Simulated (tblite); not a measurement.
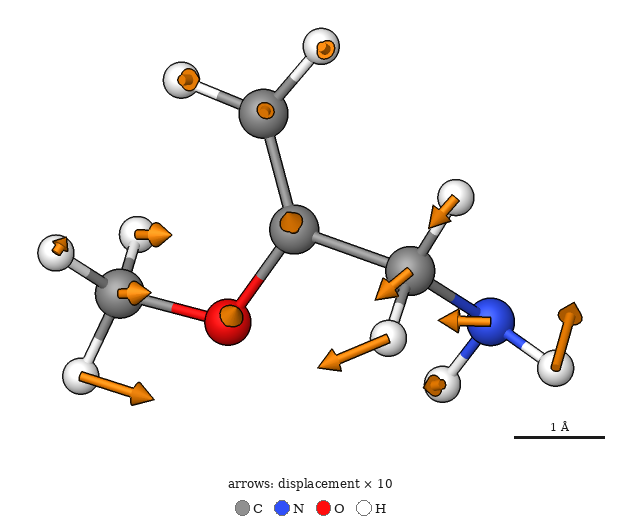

This is a relaxation of C4H9NO. The starting structure is drawn; orange arrows show the displacements, 10 times their true length. The two geometries are superimposed by the best rigid fit.

The picture is a ball-and-stick view, seen at a tilt.

Level of theory: GFN2-xTB geometry optimisation, gas phase (tblite 0.8.0). 

What did the optimiser do to the structure, and how much energy did it gain?

Over 51 geometry steps the energy falls by 0.082 eV. An H atom moves most after the best rigid fit: 0.11 Å. Largest moves by element: H 0.11 Å, N 0.06 Å, C 0.05 Å, O 0.04 Å. Some distances before and after: C–O 1.426 → 1.405 Å, C–C 1.527 → 1.508 Å, C–C 1.340 → 1.326 Å, C–N 1.471 → 1.458 Å. Bond angles that change, for instance: C–C–C 120.5° → 123.6°, C–C–O 113.1° → 110.0°, N–C–H 110.3° → 113.0°.

Run time: the GFN2-xTB geometry optimisation behind this (15 atoms in its input) needed 0.17 s of wall time on one thread of Arm Neoverse V2, with a peak memory of 0.18 GiB. The host was shared with other jobs.
